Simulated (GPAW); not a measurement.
## The basis that the transmission of a Si chain with a Sn atom on top of one atom needs

Aim: T(E), conductance and thermopower of a Si chain with a Sn atom on top of one atom, and what cheaper settings cost in accuracy.

Main program and level: GPAW 26.7.0; GPAW LCAO, PAW setups; Landauer transmission from Green's functions with principal layers (ASE), zero bias.

## Step 1: Set-up

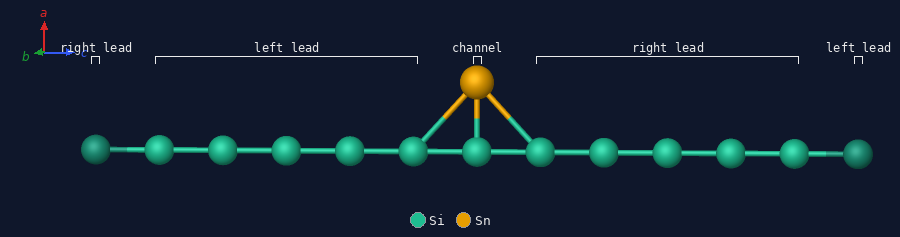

The starting structure, seen from the side, with the c axis across the page (silicon teal, tin orange). Some periodic images of atoms are drawn too.

The cell holds 12 atoms: 11 Si and 1 Sn. Its edges and angles: a = 9.000 Å, b = 9.000 Å, c = 24.200 Å, α = 90.0°, β = 90.0°, γ = 90.0°. Regions: left lead, 5 atoms (5 Si); channel, 2 atoms (1 Si and 1 Sn); right lead, 5 atoms (5 Si). Vacuum lies along a and b. The structure is stacked along c, and the current runs across the ab planes.

## Step 2: Double-zeta polarised basis

Localised orbitals split the wire into layers that couple to their neighbours alone, which is what the Green's function method needs; double zeta with polarisation is the usual level for numbers.

Input file run.py:

```python
import json
import numpy as np
from ase import Atoms
from ase.transport.calculators import TransportCalculator
from gpaw import GPAW, FermiDirac
from gpaw.lcao.tools import get_lcao_hamiltonian
from scipy.linalg import eigh

# The junction with lead layers at both ends, along the third cell vector
device = Atoms(
    ['Si', 'Si', 'Si', 'Si', 'Si', 'Si', 'Sn', 'Si', 'Si', 'Si', 'Si', 'Si'],
    positions=[
        [4.50000, 4.50000, 1.10000],
        [4.50000, 4.50000, 3.30000],
        [4.50000, 4.50000, 5.50000],
        [4.50000, 4.50000, 7.70000],
        [4.50000, 4.50000, 9.90000],
        [4.50000, 4.50000, 12.10000],
        [6.86960, 4.50000, 12.10000],
        [4.50000, 4.50000, 14.30000],
        [4.50000, 4.50000, 16.50000],
        [4.50000, 4.50000, 18.70000],
        [4.50000, 4.50000, 20.90000],
        [4.50000, 4.50000, 23.10000]],
    cell=[[9.0, 0.0, 0.0], [0.0, 9.0, 0.0], [0.0, 0.0, 24.2]],
    pbc=True)

# One principal layer of the lead: the first 3 atoms of the device
lead = Atoms(
    ['Si', 'Si', 'Si'],
    positions=[
        [4.50000, 4.50000, 1.10000],
        [4.50000, 4.50000, 3.30000],
        [4.50000, 4.50000, 5.50000]],
    cell=[[9.0, 0.0, 0.0], [0.0, 9.0, 0.0], [0.0, 0.0, 6.6]],
    pbc=True)

settings = dict(mode='lcao', basis='dzp', xc='PBE', h=0.2,
                occupations=FermiDirac(0.1), maxiter=250,
                mixer=dict(beta=0.1, nmaxold=8, weight=100.0),
                convergence=dict(density=0.0001))
energies = np.arange(-2, 2 + 1e-9, 0.05)
eta = 0.0001
n1, n2 = 1, 1
# k and -k transmit alike, so half of the mesh across the current serves
mesh = [(i, j) for i in range(n1) for j in range(n2) if (i, j) <= (-i % n1, -j % n2)]
weights = np.array([1 if (i, j) == (-i % n1, -j % n2) else 2 for i, j in mesh]) / (n1 * n2)

# [... helper functions left out ...]
fermi_lead = ground_state(lead, (1, 1, 17), 'lead.txt')
fermi_device = ground_state(device, (1, 1, 3), 'device.txt')
# [... loop over the mesh left out, but for ...]
        # Shift the lead onto the potential of the device's first layer
        shift = ((H[:, 0, 0] - H0[:, 0, 0]) / S0[0, 0]).real.mean()
# [...]
kT = 8.617333e-5 * 300
bias = [0.1, 0.2, 0.5, 1.0, 1.5, 2.0]
# [... integrals and printing left out ...]
```

The run is started by

```bash
$ OMP_NUM_THREADS=1 OPENBLAS_NUM_THREADS=1 python run.py
```

Output:

```text
basis functions: device 166, principal layer 39
Fermi level: lead -3.9218 eV, device -3.5752 eV; lead shifted by -0.0180 eV
largest coupling past the next layer 5.06e-05 eV, largest misfit of the first layer 0.021 eV
  E-E_F (eV)   T (one spin)  channels
    -2.000    2.1517e-11    0.0000
    -1.950    2.4001e-11    0.0000
    -1.900    2.7474e-11    0.0000
    -1.850    3.2495e-11    0.0000
    -1.800    2.5338e-09    0.0000
    -1.750    5.1740e-11    0.0000
    -1.700    7.0560e-11    0.0000
    -1.650    1.0840e-10    0.0000
    -1.600    2.1848e-10    0.0000
    -1.550    1.7741e-09    0.0000
    -1.500    1.8634e-09    0.0000
    -1.450    3.6362e-09    0.0000
    -1.400    1.3987e-07    0.0000
    -1.350    6.3807e-01    2.0000
    -1.300    1.0854e+00    2.0000
    -1.250    1.2755e+00    2.0000
[...]
1.650    2.0281e+00    3.0000
     1.700    2.1016e+00    3.0000
     1.750    2.1545e+00    3.0000
     1.800    2.1895e+00    3.0000
     1.850    2.2103e+00    3.0000
     1.900    2.2196e+00    3.0000
     1.950    2.2199e+00    3.0000
     2.000    2.2133e+00    3.0000
conductance at 300 K: 2.6233 G0 a cell; thermopower 0.0114 uV/K
current from the zero-bias T(E) at 0.1 V: 20.322 uA
current from the zero-bias T(E) at 0.2 V: 40.629 uA
current from the zero-bias T(E) at 0.5 V: 101.29 uA
current from the zero-bias T(E) at 1.0 V: 200.56 uA
current from the zero-bias T(E) at 1.5 V: 295.35 uA
current from the zero-bias T(E) at 2.0 V: 377.3 uA
```

Elapsed: 56 s, on 1 thread of Arm Neoverse N1, shared host; peak memory 0.82 GiB.

This step gave:

| Property | Result |
| --- | --- |
| conductance | 2.623 G₀ |
| largest coupling past the next principal layer | 5.06e-5 eV |
| largest misfit of the first principal layer | 0.02129 eV |
| shift that aligns the lead | -0.01798 eV |
| basis functions of the junction | 166 |
| basis functions of a principal layer | 39 |
| transmission at the Fermi level (one spin) | 2.624 |
| open channels of the lead at the Fermi level (one spin) | 3 |

One spin. Transmission, zone mean against energy, zero at the Fermi level:

| energy (eV) | transmission, zone mean |
| --- | --- |
| -2.000 | 2.2e-11 |
| -1.500 | 1.9e-9 |
| -1.100 | 1.62 |
| -1.000 | 0.804 |
| -0.500 | 2.51 |
| 0.000 | 2.62 |
| 0.500 | 2.53 |
| 1.000 | 2.19 |
| 1.500 | 1.71 |
| 2.000 | 2.21 |

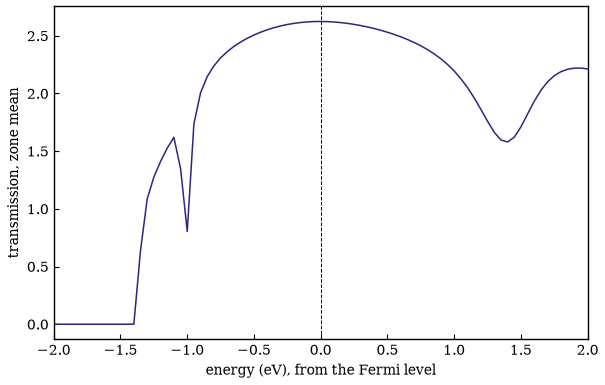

Transmission, zone mean against energy.

Crossings of the lead's bands, unfolded to its shortest repeat. Table of open channels, zone mean by energy, zero at the Fermi level:

| energy (eV) | open channels, zone mean |
| --- | --- |
| -1.500 | 0 |
| -1.000 | 2 |
| -0.500 | 3 |
| 0.000 | 3 |
| 0.500 | 3 |
| 1.000 | 3 |
| 1.500 | 3 |
| 2.000 | 3 |

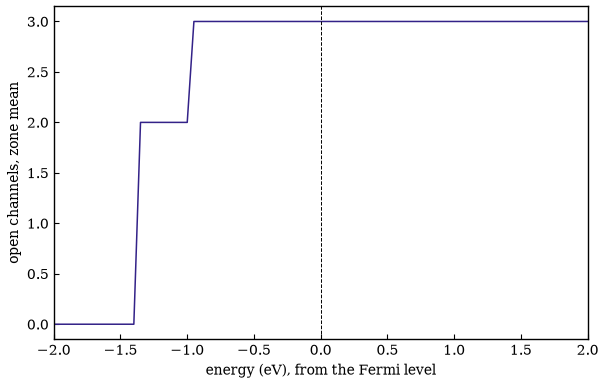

Open channels, zone mean, plotted against energy.

Not self-consistent under bias; the bias window is split evenly. Current through one cell, from the zero-bias transmission against bias:

| bias (V) | current through one cell, from the zero-bias transmission (μA) |
| --- | --- |
| 0.100 | 20.3 |
| 0.200 | 40.6 |
| 0.500 | 101 |
| 1.000 | 201 |
| 1.500 | 295 |
| 2.000 | 377 |

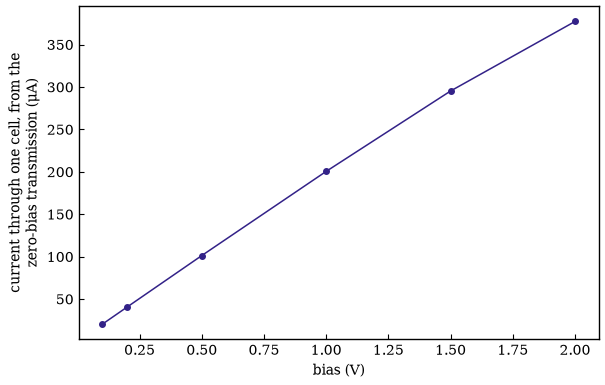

Current through one cell, from the zero-bias transmission, plotted against bias.

Table of transmission of the three most open eigenchannels by energy, zero at the Fermi level:

| energy (eV) | channel 1 | channel 2 | channel 3 |
| --- | --- | --- | --- |
| -1.5000 | 1.8e-9 | 4.4e-11 | 3.3e-11 |
| -1.2500 | 0.839 | 0.437 | 2.0e-9 |
| -1.0000 | 0.694 | 0.111 | 2.8e-5 |
| -0.7500 | 0.832 | 0.802 | 0.675 |
| -0.5000 | 0.916 | 0.859 | 0.732 |
| -0.2500 | 0.944 | 0.880 | 0.774 |
| 0.0000 | 0.955 | 0.874 | 0.794 |
| 0.2500 | 0.962 | 0.846 | 0.792 |
| 0.5000 | 0.966 | 0.794 | 0.770 |
| 0.7500 | 0.970 | 0.736 | 0.707 |
| 1.0000 | 0.974 | 0.692 | 0.529 |
| 1.2500 | 0.977 | 0.636 | 0.145 |
| 1.5000 | 0.980 | 0.563 | 0.167 |
| 1.7500 | 0.981 | 0.710 | 0.463 |
| 2.0000 | 0.982 | 0.901 | 0.330 |

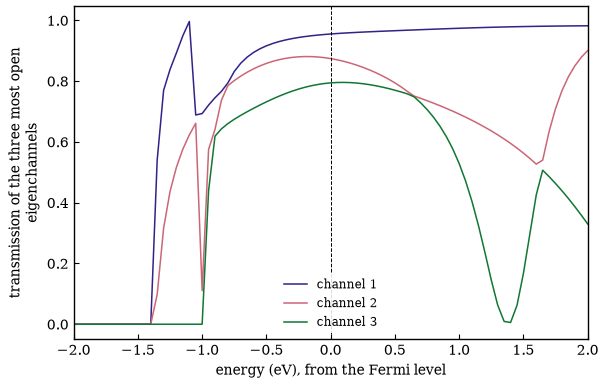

Transmission of the three most open eigenchannels against energy.

Couplings past the next layer reach 5.1e-5 eV, small enough to drop; the matrix elements of the cell's first layer differ from the bulk lead's by up to 0.021 eV. That layer keeps its own values in the calculation, and only beyond it is the lead taken as perfect. The Fermi levels of lead and junction count from different zeros of potential, one for each periodic cell; with both set to zero, the small remaining shift is what aligns them. By hand: G = 2.623 × 77.48 μS = 203 μS, a resistance of 4.92 kΩ; at 0.1 V a linear junction would pass 20.3 μA, and the integral over the bias window gives 20.3 μA.

## Step 3: Single-zeta polarised basis

The second zeta is dropped, the polarisation orbitals stay.

Edit run.py of step 2 so:

```diff
@@ -37,3 +37,3 @@
 
-settings = dict(mode='lcao', basis='dzp', xc='PBE', h=0.2,
+settings = dict(mode='lcao', basis='szp(dzp)', xc='PBE', h=0.2,
                 occupations=FermiDirac(0.1), maxiter=250,
```

Output:

```text
basis functions: device 113, principal layer 27
Fermi level: lead -4.6866 eV, device -4.2586 eV; lead shifted by -0.0125 eV
largest coupling past the next layer 5.09e-05 eV, largest misfit of the first layer 0.030 eV
  E-E_F (eV)   T (one spin)  channels
    -2.000    3.4156e-11    0.0000
    -1.950    4.0922e-11    0.0000
    -1.900    5.0456e-11    0.0000
    -1.850    6.4250e-11    0.0000
    -1.800    8.4915e-11    0.0000
    -1.750    1.1730e-10    0.0000
    -1.700    1.7159e-10    0.0000
    -1.650    2.6924e-10    0.0000
    -1.600    4.6990e-10    0.0000
    -1.550    9.9578e-10    0.0000
    -1.500    3.5312e-09    0.0000
    -1.450    1.9936e-07    0.0000
    -1.400    1.0974e-09    0.0000
    -1.350    3.4032e-09    0.0000
    -1.300    4.1287e-08    0.0000
    -1.250    2.5492e-06    0.0000
[...]
1.650    1.7006e+00    3.0000
     1.700    1.8107e+00    3.0000
     1.750    1.9190e+00    3.0000
     1.800    2.0116e+00    3.0000
     1.850    2.0837e+00    3.0000
     1.900    2.1359e+00    3.0000
     1.950    2.1711e+00    3.0000
     2.000    2.1925e+00    3.0000
conductance at 300 K: 2.6614 G0 a cell; thermopower -0.005881 uV/K
current from the zero-bias T(E) at 0.1 V: 20.618 uA
current from the zero-bias T(E) at 0.2 V: 41.222 uA
current from the zero-bias T(E) at 0.5 V: 102.81 uA
current from the zero-bias T(E) at 1.0 V: 203.82 uA
current from the zero-bias T(E) at 1.5 V: 301.06 uA
current from the zero-bias T(E) at 2.0 V: 391.45 uA
```

Wall time 47 s (1 thread); peak memory 0.81 GiB.

Numbers from this step:

```yaml
conductance: 2.661 G₀
largest_coupling_past_the_next_principal_layer: 5.09e-5 eV
largest_misfit_of_the_first_principal_layer: 0.02984 eV
shift_that_aligns_the_lead: -0.01250 eV
basis_functions_of_the_junction: 113
basis_functions_of_a_principal_layer: 27
transmission_at_the_fermi_level_one_spin: 2.662
```

One spin. Table of transmission, zone mean by energy, zero at the Fermi level:

| energy (eV) | transmission, zone mean |
| --- | --- |
| -2.0000 | 3.4e-11 |
| -1.7500 | 1.2e-10 |
| -1.5000 | 3.5e-9 |
| -1.2500 | 2.5e-6 |
| -1.2000 | 1.31 |
| -1.0000 | 2.06 |
| -0.7500 | 2.39 |
| -0.5000 | 2.55 |
| -0.2500 | 2.64 |
| 0.0000 | 2.66 |
| 0.2500 | 2.64 |
| 0.5000 | 2.59 |
| 0.7500 | 2.50 |
| 1.0000 | 2.35 |
| 1.2500 | 2.05 |
| 1.5000 | 1.59 |
| 1.7500 | 1.92 |
| 2.0000 | 2.19 |

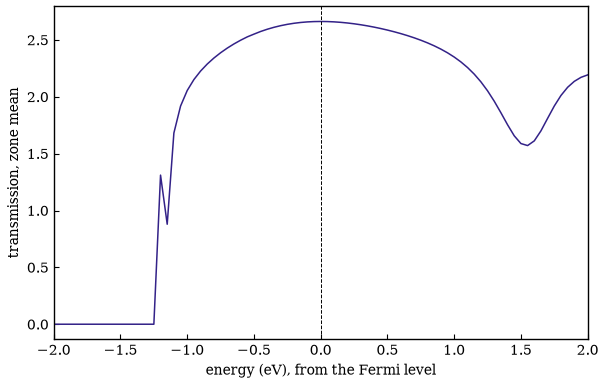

Transmission, zone mean, plotted against energy.

Crossings of the lead's bands, unfolded to its shortest repeat. Open channels, zone mean against energy, zero at the Fermi level:

| energy (eV) | open channels, zone mean |
| --- | --- |
| -1.500 | 0 |
| -1.000 | 3 |
| -0.500 | 3 |
| 0.000 | 3 |
| 0.500 | 3 |
| 1.000 | 3 |
| 1.500 | 3 |
| 2.000 | 3 |

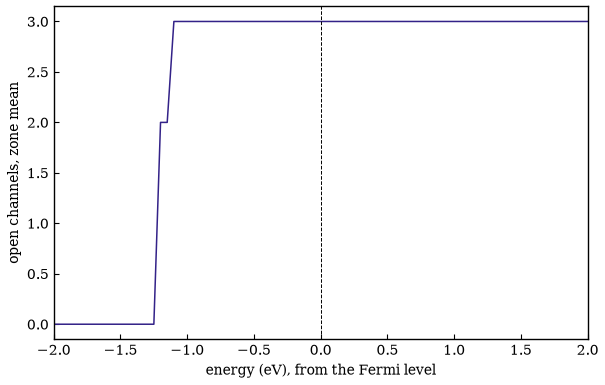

Open channels, zone mean, plotted against energy.

Not self-consistent under bias; the bias window is split evenly. Table of current through one cell, from the zero-bias transmission by bias:

| bias (V) | current through one cell, from the zero-bias transmission (μA) |
| --- | --- |
| 0.100 | 20.6 |
| 0.200 | 41.2 |
| 0.500 | 103 |
| 1.000 | 204 |
| 1.500 | 301 |
| 2.000 | 391 |

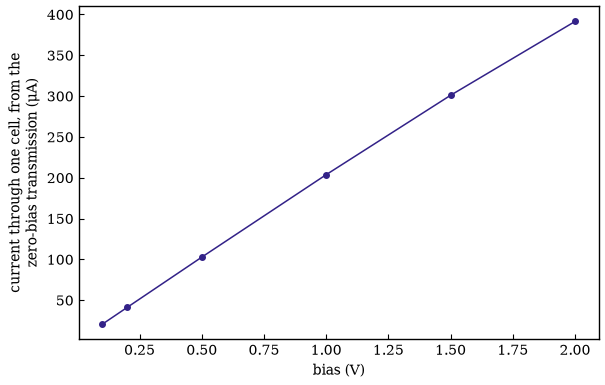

Current through one cell, from the zero-bias transmission, plotted against bias.

The transmission of the three most open eigenchannels by energy, zero at the Fermi level:

| energy (eV) | channel 1 | channel 2 | channel 3 |
| --- | --- | --- | --- |
| -1.500 | 3.5e-9 | 0 | 0 |
| -1.000 | 0.791 | 0.647 | 0.617 |
| -0.500 | 0.944 | 0.856 | 0.751 |
| 0.000 | 0.964 | 0.882 | 0.816 |
| 0.500 | 0.969 | 0.826 | 0.792 |
| 1.000 | 0.974 | 0.718 | 0.658 |
| 1.500 | 0.979 | 0.601 | 0.00880 |
| 2.000 | 0.982 | 0.808 | 0.402 |

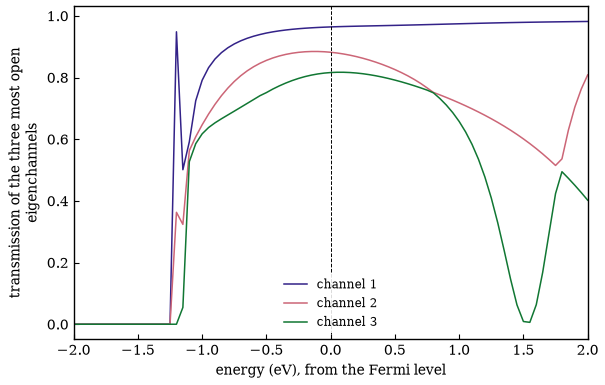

Transmission of the three most open eigenchannels against energy.

The conductance, 2.66 G₀, lies 1.5 % above that of the dzp run.

## Step 4: GPAW, sz: basis = "sz(dzp)"

One function for each valence shell of the setup, as for a first survey of a large system.

Edit run.py of step 3 so:

```diff
@@ -37,3 +37,3 @@
 
-settings = dict(mode='lcao', basis='szp(dzp)', xc='PBE', h=0.2,
+settings = dict(mode='lcao', basis='sz(dzp)', xc='PBE', h=0.2,
                 occupations=FermiDirac(0.1), maxiter=250,
```

Output:

```text
basis functions: device 53, principal layer 12
Fermi level: lead -4.7919 eV, device -4.3416 eV; lead shifted by 0.0049 eV
largest coupling past the next layer 5.12e-05 eV, largest misfit of the first layer 0.047 eV
  E-E_F (eV)   T (one spin)  channels
    -2.000    5.7232e-11    0.0000
    -1.950    7.9359e-11    0.0000
    -1.900    1.1697e-10    0.0000
[...]
1.950    2.2108e+00    3.0000
     2.000    2.2298e+00    3.0000
conductance at 300 K: 2.6492 G0 a cell; thermopower 0.03545 uV/K
current from the zero-bias T(E) at 0.1 V: 20.524 uA
current from the zero-bias T(E) at 0.2 V: 41.035 uA
current from the zero-bias T(E) at 0.5 V: 102.37 uA
current from the zero-bias T(E) at 1.0 V: 203.1 uA
current from the zero-bias T(E) at 1.5 V: 300.28 uA
current from the zero-bias T(E) at 2.0 V: 391.31 uA
```

The job ended after 30 s (1 thread; peak memory 0.76 GiB).

Numbers from this step:

```yaml
conductance: 2.649 G₀
largest_coupling_past_the_next_principal_layer: 5.12e-5 eV
largest_misfit_of_the_first_principal_layer: 0.04742 eV
shift_that_aligns_the_lead: 0.004922 eV
basis_functions_of_the_junction: 53
basis_functions_of_a_principal_layer: 12
transmission_at_the_fermi_level_one_spin: 2.650
```

One spin. Table of transmission, zone mean by energy, zero at the Fermi level:

| energy (eV) | transmission, zone mean |
| --- | --- |
| -2.000 | 5.7e-11 |
| -1.800 | 2.9e-10 |
| -1.600 | 6.1e-8 |
| -1.400 | 3.5e-5 |
| -1.200 | 1.86 |
| -1.000 | 2.21 |
| -0.800 | 2.39 |
| -0.600 | 2.52 |
| -0.400 | 2.60 |
| -0.200 | 2.64 |
| 0.000 | 2.65 |
| 0.200 | 2.63 |
| 0.400 | 2.60 |
| 0.600 | 2.53 |
| 0.800 | 2.43 |
| 1.000 | 2.28 |
| 1.200 | 2.01 |
| 1.400 | 1.67 |
| 1.600 | 1.70 |
| 1.800 | 2.07 |
| 2.000 | 2.23 |

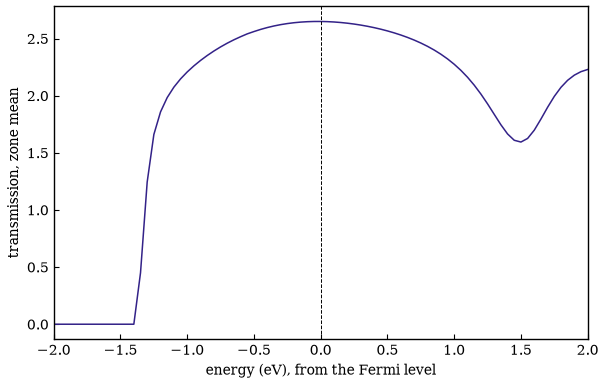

Transmission, zone mean against energy.

The conductance, 2.65 G₀, lies 1.0 % above that of the dzp run.

## Step 5: LDA in the dzp basis: xc = "LDA"

Back in the dzp basis, the functional changes from PBE to LDA, to set the spread between functionals beside that between bases.

Edit run.py of step 4 so:

```diff
@@ -37,3 +37,3 @@
 
-settings = dict(mode='lcao', basis='sz(dzp)', xc='PBE', h=0.2,
+settings = dict(mode='lcao', basis='dzp', xc='LDA', h=0.2,
                 occupations=FermiDirac(0.1), maxiter=250,
```

Output:

```text
basis functions: device 166, principal layer 39
Fermi level: lead -4.0571 eV, device -3.7273 eV; lead shifted by -0.0177 eV
largest coupling past the next layer 5.19e-05 eV, largest misfit of the first layer 0.022 eV
  E-E_F (eV)   T (one spin)  channels
    -2.000    2.4519e-11    0.0000
    -1.950    2.7681e-11    0.0000
    -1.900    3.2117e-11    0.0000
[...]
1.950    2.2021e+00    3.0000
     2.000    2.1925e+00    3.0000
conductance at 300 K: 2.6249 G0 a cell; thermopower 0.05603 uV/K
current from the zero-bias T(E) at 0.1 V: 20.335 uA
current from the zero-bias T(E) at 0.2 V: 40.653 uA
current from the zero-bias T(E) at 0.5 V: 101.33 uA
current from the zero-bias T(E) at 1.0 V: 200.45 uA
current from the zero-bias T(E) at 1.5 V: 294.89 uA
current from the zero-bias T(E) at 2.0 V: 378.36 uA
```

Elapsed: 46 s, on 1 thread; peak memory 0.82 GiB.

Numbers from this step:

```
conductance                                    : 2.625 G₀
largest coupling past the next principal layer : 5.19e-5 eV
largest misfit of the first principal layer    : 0.02181 eV
shift that aligns the lead                     : -0.01770 eV
basis functions of the junction                : 166
basis functions of a principal layer           : 39
transmission at the Fermi level (one spin)     : 2.626
```

The conductance equals that of the dzp run to 0.2 %.

## Step 6: The ladder

Times are for 1 thread of Arm Neoverse N1, shared host. The series side by side:

| no. | run | conductance (G₀) | time | memory (GiB) |
| --- | --- | --- | --- | --- |
| 1 | dzp | 2.623 | 56 s | 0.82 |
| 2 | szp | 2.661 | 47 s | 0.81 |
| 3 | sz | 2.649 | 30 s | 0.76 |
| 4 | dzp LDA | 2.625 | 46 s | 0.82 |

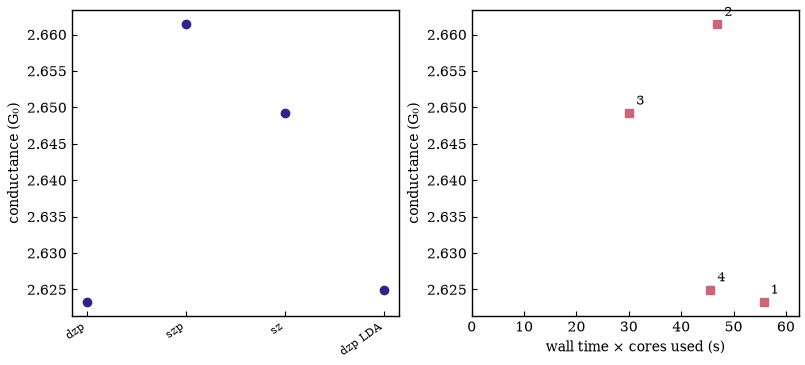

The series as plots; the last panel sets the first result against cost, with the runs numbered as in the table.

(Part 1 of 2 ends here.)

[Logs are printed without paths, hosts, clocks, repeated set-up lines and the standing remarks that a program may print on its own settings, such as how far it seeks lower states.]

[Hosts, paths, dates, database ids (printed as entryN), source tags and the programs' standing remarks are cut or masked in the printed files.]
